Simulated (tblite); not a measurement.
# Run report: C₅H₁₄O₂Si₂, geometry relaxation

System: C₅H₁₄O₂Si₂.
Method: GFN2-xTB geometry optimisation, gas phase (tblite 0.8.0).

It belongs to a series of runs on one base structure; here: C replaced by Si.

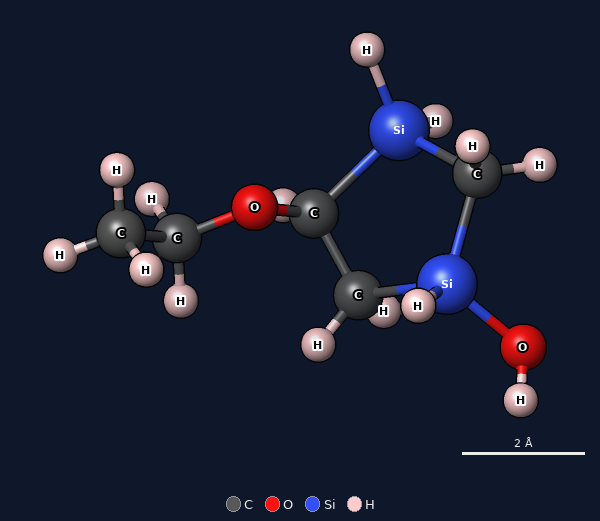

*The input geometry (ball-and-stick view, seen at a tilt).*

Bond lengths as drawn: C–C 1.52 to 1.53 Å, C–H 1.08 to 1.11 Å, C–O 1.42 to 1.44 Å, C–Si 1.88 to 1.95 Å, H–O 0.96 Å, H–Si 1.48 to 1.50 Å and O–Si 1.66 Å.

Input file
```
{"job": {"kind": "relax", "xc": "GFN2-xTB", "basis": "xTB"}, "charge": 0, "multiplicity": 1}
C      3.180600     1.366200     0.568700
C      2.418800     0.115300     0.167700
O      1.072500     0.249800     0.588100
C      0.242000    -0.854900     0.190200
C     -0.366000    -0.601300    -1.186000
Si    -1.964700     0.415500    -0.943300
O     -3.069000     0.152600    -2.153200
C     -2.612200    -0.008700     0.769700
Si    -1.267500    -1.173600     1.383700
H      3.107300     1.531700     1.655000
H      4.221700     1.301500     0.279000
H      2.723800     2.243800     0.090700
H      2.861700    -0.754700     0.689700
H      2.485600    -0.034700    -0.908900
H      0.841200    -1.771000     0.198200
H      0.315900    -0.064800    -1.848100
H     -0.644500    -1.544200    -1.664900
H     -1.624900     1.851200    -0.988600
H     -2.998700     0.726200    -2.923900
H     -2.691200     0.881400     1.397500
H     -3.593200    -0.506300     0.727000
H     -1.718900    -2.577000     1.218600
H     -0.925000    -0.916900     2.821300
```

The first line tells a small driver script what to run in tblite; the rest is the geometry in Å.

Run on 1 CPU thread, shared host.

Launch command:
```bash
OMP_NUM_THREADS=1 python <driver script> task.json out
```

The program's output
```
step      E/eV     max force
  0    -801.42595    1.244
  1    -801.49747    0.573
  2    -801.52904    0.401
  3    -801.54690    0.392
  4    -801.56997    0.341
  5    -801.58288    0.248
  6    -801.59374    0.212
  7    -801.60481    0.211
  8    -801.61678    0.249
  9    -801.62736    0.261
 10    -801.63595    0.178
 11    -801.64287    0.200
 12    -801.64882    0.207
 13    -801.65412    0.172
 14    -801.65792    0.147
 15    -801.66114    0.130
 16    -801.66466    0.154
 17    -801.66816    0.135
 18    -801.67107    0.108
 19    -801.67364    0.114
 20    -801.67621    0.158
 21    -801.67900    0.144
 22    -801.68158    0.125
 23    -801.68390    0.136
 24    -801.68604    0.126
 25    -801.68830    0.108
 26    -801.69018    0.097
 27    -801.69197    0.096
 28    -801.69368    0.111
 29    -801.69572    0.111
 30    -801.69741    0.083
 31    -801.69878    0.091
 32    -801.69987    0.089
 33    -801.70133    0.086
 34    -801.70281    0.080
 35    -801.70401    0.055
 36    -801.70482    0.062
 37    -801.70558    0.060
 38    -801.70639    0.058
 39    -801.70718    0.059
 40    -801.70771    0.054
 41    -801.70809    0.061
 42    -801.70845    0.049
 43    -801.70904    0.062
 44    -801.70964    0.074
 45    -801.71030    0.071
 46    -801.71092    0.060
 47    -801.71154    0.066
 48    -801.71217    0.060
 49    -801.71281    0.079
 50    -801.71332    0.063
 51    -801.71371    0.041
 52    -801.71412    0.049
 53    -801.71470    0.066
 54    -801.71550    0.095
 55    -801.71641    0.086
 56    -801.71718    0.050
 57    -801.71783    0.072
 58    -801.71858    0.077
 59    -801.71950    0.091
 60    -801.72035    0.078
 61    -801.72109    0.068
 62    -801.72186    0.070
 63    -801.72285    0.086
 64    -801.72424    0.090
 65    -801.72589    0.089
 66    -801.72753    0.100
 67    -801.72923    0.105
 68    -801.73122    0.097
 69    -801.73329    0.094
 70    -801.73508    0.090
 71    -801.73639    0.087
 72    -801.73713    0.069
 73    -801.73771    0.074
 74    -801.73841    0.052
 75    -801.73972    0.058
 76    -801.74034    0.059
 77    -801.74081    0.034
 78    -801.74097    0.024
 79    -801.74114    0.023
 80    -801.74129    0.035
 81    -801.74149    0.034
 82    -801.74169    0.032
 83    -801.74191    0.035
 84    -801.74215    0.034
 85    -801.74240    0.035
 86    -801.74262    0.033
 87    -801.74281    0.040
 88    -801.74306    0.042
 89    -801.74341    0.051
 90    -801.74384    0.056
 91    -801.74421    0.039
 92    -801.74445    0.031
 93    -801.74462    0.026
 94    -801.74485    0.040
 95    -801.74521    0.052
 96    -801.74565    0.046
 97    -801.74606    0.048
 98    -801.74638    0.048
 99    -801.74672    0.041
100    -801.74708    0.036
101    -801.74743    0.032
102    -801.74765    0.021
103    -801.74777    0.019
104    -801.74786    0.018
105    -801.74796    0.021
106    -801.74806    0.020
107    -801.74815    0.023
108    -801.74825    0.029
109    -801.74835    0.026
110    -801.74844    0.019
111    -801.74851    0.017
112    -801.74856    0.016
113    -801.74861    0.022
114    -801.74867    0.017
115    -801.74873    0.019
116    -801.74878    0.017
117    -801.74883    0.016
118    -801.74887    0.017
119    -801.74892    0.012
120    -801.74895    0.012
121    -801.74898    0.010
122    -801.74900    0.009
```

Trajectory as extended XYZ (Å, eV, eV/Å), 5 of the 123 frames kept, from step=0 to step=122
```
23
Properties=species:S:1:pos:R:3:forces:R:3 step=0 energy=-801.42595
C     3.1806    1.3662    0.5687   -0.4200   0.6340   0.3030
C     2.4188    0.1153    0.1677   -0.1010   0.0230   0.7200
O     1.0725    0.2498    0.5881   -0.2650  -0.4680  -0.0310
C     0.2420   -0.8549    0.1902   -0.2740   0.0400   0.3020
C    -0.3660   -0.6013   -1.1860   -0.6600   0.1270  -0.1920
Si   -1.9647    0.4155   -0.9433   -0.1230   0.8220  -0.9250
O    -3.0690    0.1526   -2.1532    0.3960   0.3360   0.0880
C    -2.6122   -0.0087    0.7697   -0.4390  -0.2520  -0.0360
Si   -1.2675   -1.1736    1.3837    0.5970  -0.0610   0.9840
H     3.1073    1.5317    1.6550    0.0750  -0.1960  -0.4100
H     4.2217    1.3015    0.2790    0.0740  -0.0620  -0.0220
H     2.7238    2.2438    0.0907    0.1770  -0.2700   0.0590
H     2.8617   -0.7547    0.6897   -0.0110  -0.0020  -0.2230
H     2.4856   -0.0347   -0.9089   -0.0250  -0.0960  -0.2540
H     0.8412   -1.7710    0.1982    0.2900  -0.0310  -0.1490
H     0.3159   -0.0648   -1.8481    0.1400  -0.2310   0.0650
H    -0.6445   -1.5442   -1.6649    0.2620  -0.0170   0.0280
H    -1.6249    1.8512   -0.9886    0.0010  -0.0240  -0.0110
H    -2.9987    0.7262   -2.9239   -0.1180  -0.3860   0.3410
H    -2.6912    0.8814    1.3975   -0.0940  -0.2350  -0.2020
H    -3.5932   -0.5063    0.7270    0.3840   0.3160   0.1290
H    -1.7189   -2.5770    1.2186    0.1730   0.1780  -0.0040
H    -0.9250   -0.9169    2.8213   -0.0370  -0.1450  -0.5610
23
Properties=species:S:1:pos:R:3:forces:R:3 step=30 energy=-801.69741
C     3.0481    1.3817    0.6190   -0.0130  -0.0240   0.0140
C     2.3406    0.1027    0.2033   -0.0430  -0.0430   0.0170
O     1.0024    0.1240    0.6420   -0.0480  -0.0400  -0.0100
C     0.2112   -0.9523    0.1347   -0.0220   0.0020  -0.0360
C    -0.3901   -0.5910   -1.2290    0.0160  -0.0350   0.0090
Si   -1.8497    0.6024   -0.9552   -0.0210  -0.0470   0.0080
O    -3.0902    0.3304   -1.9842   -0.0010   0.0120  -0.0820
C    -2.5075    0.0125    0.7270   -0.0300   0.0180   0.0140
Si   -1.1986   -1.1826    1.4191    0.0090   0.0670  -0.0430
H     2.9954    1.5037    1.6970   -0.0340   0.0080   0.0070
H     4.0909    1.3255    0.3195    0.0270   0.0450  -0.0120
H     2.5810    2.2407    0.1444   -0.0030  -0.0140   0.0250
H     2.8452   -0.7722    0.6463    0.0660  -0.0070  -0.0060
H     2.3876   -0.0069   -0.8904   -0.0100   0.0160  -0.0180
H     0.8513   -1.8436    0.0342   -0.0190   0.0470   0.0480
H     0.3902   -0.1775   -1.8723   -0.0440  -0.0310  -0.0150
H    -0.7378   -1.5123   -1.7017   -0.0010   0.0180  -0.0170
H    -1.4344    2.0019   -1.0521    0.0230   0.0460   0.0410
H    -3.0028    0.4571   -2.9250    0.0040  -0.0040   0.0210
H    -2.6822    0.8385    1.4109    0.0650   0.0310  -0.0330
H    -3.4751   -0.4671    0.5912    0.0520  -0.0430   0.0280
H    -1.6715   -2.5751    1.4057    0.0060  -0.0170  -0.0070
H    -0.7087   -0.8135    2.7433    0.0220  -0.0050   0.0480
23
Properties=species:S:1:pos:R:3:forces:R:3 step=61 energy=-801.72109
C     2.9310    1.4102    0.6718    0.0140  -0.0140  -0.0140
C     2.2939    0.1331    0.1455    0.0130   0.0010   0.0060
O     0.9622    0.0697    0.5949    0.0110   0.0260  -0.0050
C     0.2052   -1.0338    0.0997    0.0050   0.0120   0.0160
C    -0.4210   -0.7022   -1.2550   -0.0020  -0.0060   0.0040
Si   -1.7858    0.5924   -0.9571    0.0120   0.0020  -0.0290
O    -3.0108    0.4089   -2.0269   -0.0170   0.0270  -0.0080
C    -2.4253    0.0618    0.7546    0.0110   0.0330  -0.0480
Si   -1.1624   -1.1901    1.4302   -0.0390   0.0010   0.0010
H     2.8628    1.4315    1.7567   -0.0160   0.0230  -0.0340
H     3.9770    1.4497    0.3789    0.0020   0.0010  -0.0010
H     2.4151    2.2779    0.2682   -0.0130  -0.0210   0.0380
H     2.8469   -0.7457    0.5188    0.0160  -0.0080  -0.0210
H     2.3389    0.1131   -0.9545   -0.0170   0.0200   0.0180
H     0.8594   -1.9145    0.0255    0.0160   0.0120  -0.0150
H     0.3475   -0.3737   -1.9577    0.0000  -0.0110   0.0080
H    -0.8610   -1.6113   -1.6703    0.0330  -0.0270   0.0080
H    -1.2904    1.9724   -1.0258    0.0190  -0.0420   0.0160
H    -2.8599    0.4966   -2.9648   -0.0230  -0.0080   0.0640
H    -2.4968    0.9197    1.4177   -0.0340  -0.0040  -0.0160
H    -3.4227   -0.3660    0.6879    0.0190   0.0260   0.0020
H    -1.7004   -2.5581    1.4608   -0.0140  -0.0150  -0.0030
H    -0.6080   -0.8147    2.7290    0.0040  -0.0260   0.0110
23
Properties=species:S:1:pos:R:3:forces:R:3 step=92 energy=-801.74445
C     2.7872    1.4613    0.7135   -0.0050   0.0050   0.0100
C     2.1836    0.2383    0.0415    0.0030  -0.0020   0.0140
O     0.9073    0.0197    0.5933   -0.0010   0.0050   0.0030
C     0.2210   -1.1412    0.1324   -0.0040   0.0100   0.0000
C    -0.4042   -0.8965   -1.2400    0.0020   0.0080   0.0050
Si   -1.6112    0.5538   -0.9756   -0.0010  -0.0060   0.0030
O    -2.9121    0.5075   -1.9653    0.0060   0.0060  -0.0250
C    -2.2802    0.1574    0.7592   -0.0080   0.0000  -0.0030
Si   -1.1767   -1.2353    1.4357   -0.0070  -0.0020   0.0030
H     2.7836    1.3203    1.7910    0.0170   0.0000   0.0060
H     3.8084    1.6168    0.3755   -0.0210   0.0000  -0.0200
H     2.1898    2.3383    0.4809    0.0110   0.0160  -0.0010
H     2.8153   -0.6477    0.2198    0.0170  -0.0010  -0.0200
H     2.1191    0.3971   -1.0456    0.0060  -0.0030   0.0160
H     0.9188   -1.9917    0.1131   -0.0190   0.0030  -0.0070
H     0.3668   -0.7082   -1.9898   -0.0070   0.0080   0.0030
H    -0.9329   -1.7987   -1.5537    0.0060   0.0070   0.0120
H    -0.9397    1.8509   -1.1088    0.0010  -0.0080   0.0000
H    -2.8234    0.6142   -2.9077   -0.0030  -0.0120  -0.0050
H    -2.2366    1.0344    1.3992    0.0200  -0.0140   0.0000
H    -3.3254   -0.1375    0.7137    0.0020   0.0010  -0.0010
H    -1.8274   -2.5524    1.3776   -0.0270  -0.0080   0.0130
H    -0.6360   -0.9738    2.7680    0.0120  -0.0120  -0.0070
23
Properties=species:S:1:pos:R:3:forces:R:3 step=122 energy=-801.74900
C     2.7605    1.4711    0.7149   -0.0030   0.0020  -0.0050
C     2.1499    0.2572    0.0327   -0.0020  -0.0020  -0.0030
O     0.9050   -0.0133    0.6327    0.0060  -0.0010   0.0020
C     0.2183   -1.1652    0.1510   -0.0020   0.0030   0.0050
C    -0.3895   -0.9103   -1.2264   -0.0020   0.0020   0.0000
Si   -1.5803    0.5542   -0.9755   -0.0040   0.0030  -0.0050
O    -2.8712    0.5091   -1.9787    0.0010   0.0010   0.0060
C    -2.2482    0.1881    0.7665    0.0040  -0.0060  -0.0010
Si   -1.2005   -1.2533    1.4322   -0.0040  -0.0010   0.0000
H     2.8731    1.2809    1.7788    0.0040  -0.0030  -0.0030
H     3.7333    1.6906    0.2830    0.0050   0.0050   0.0060
H     2.1073    2.3296    0.5848    0.0010   0.0020   0.0070
H     2.8116   -0.6184    0.1410   -0.0030  -0.0010   0.0010
H     2.0283    0.4586   -1.0417    0.0040  -0.0020   0.0020
H     0.9091   -2.0213    0.1338    0.0000   0.0030  -0.0060
H     0.3885   -0.7312   -1.9708   -0.0030  -0.0080  -0.0020
H    -0.9263   -1.8068   -1.5423    0.0020   0.0030  -0.0020
H    -0.8933    1.8420   -1.1201    0.0020   0.0020  -0.0060
H    -2.7652    0.5437   -2.9247   -0.0030  -0.0030  -0.0030
H    -2.1436    1.0600    1.4058    0.0000   0.0030  -0.0020
H    -3.3078   -0.0508    0.7388   -0.0020  -0.0020   0.0050
H    -1.9051   -2.5413    1.3388    0.0050   0.0000   0.0040
H    -0.6585   -1.0462    2.7734   -0.0080   0.0000  -0.0010
```

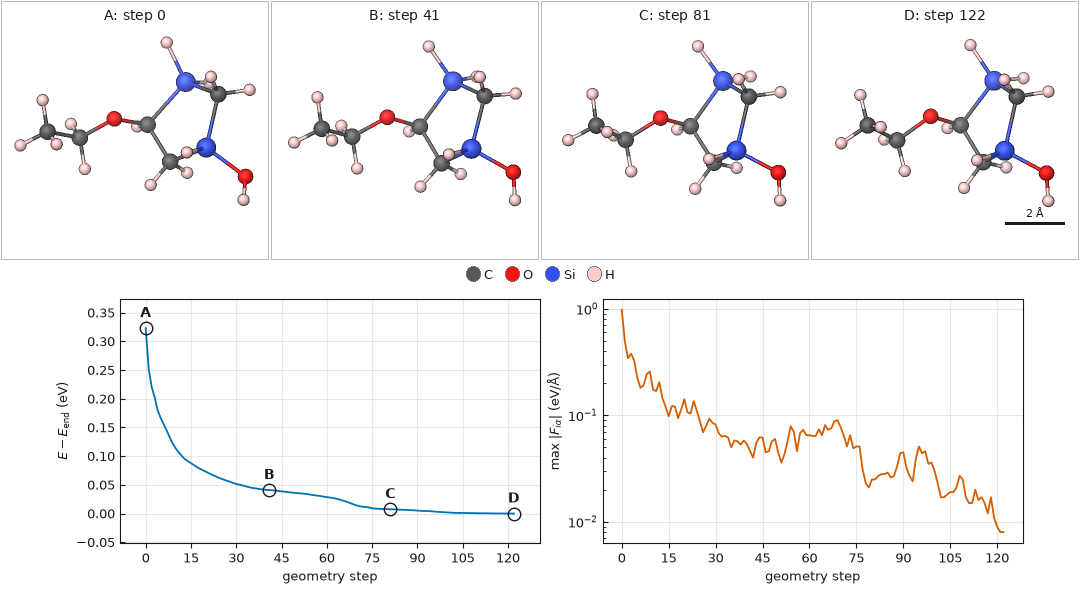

*Frames of the relaxation (ball-and-stick view, seen at a tilt) above the curves, on which the letters mark them (steps are counted from 0).*

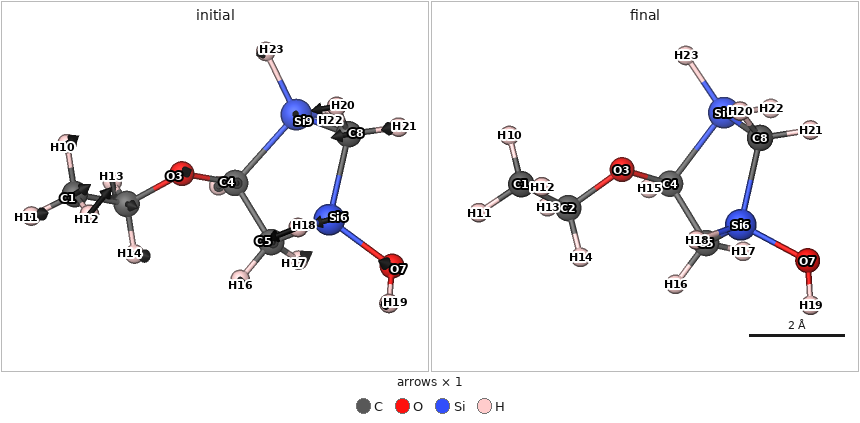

*Before (left) and after (right) the relaxation, at one scale (ball-and-stick view, seen at a tilt). The black arrows give the displacements, at true length.*

The atom that moves furthest after the best rigid fit is H12 (0.79 Å). By element the largest moves are H 0.79 Å, C 0.46 Å, O 0.44 Å, Si 0.41 Å. Among the contacts that change: Si9–H23 1.500 → 1.461 Å, C4–Si9 1.951 → 1.914 Å, Si6–O7 1.659 → 1.636 Å, C8–Si9 1.882 → 1.902 Å. Among the angles that change: O3–C4–Si9 113.8° → 99.7°, Si9–C4–H15 106.4° → 116.1°, O7–Si6–C8 113.5° → 106.2°. After 122 geometry steps the energy has fallen by 0.323 eV. The largest force component goes from 0.98 to 0.008 eV/Å. (Atoms are counted from 1 in the order of the input.)

Summary

```json
{"quantity": "outcome", "value": "converged"}
{"quantity": "total energy", "value": "−801.7490 eV"}
{"quantity": "wall time", "value": "2.2 s"}
{"quantity": "peak memory", "value": "0.18 GiB"}
```

Hardware used: one thread of Arm Neoverse N1. The machine was shared with other jobs.
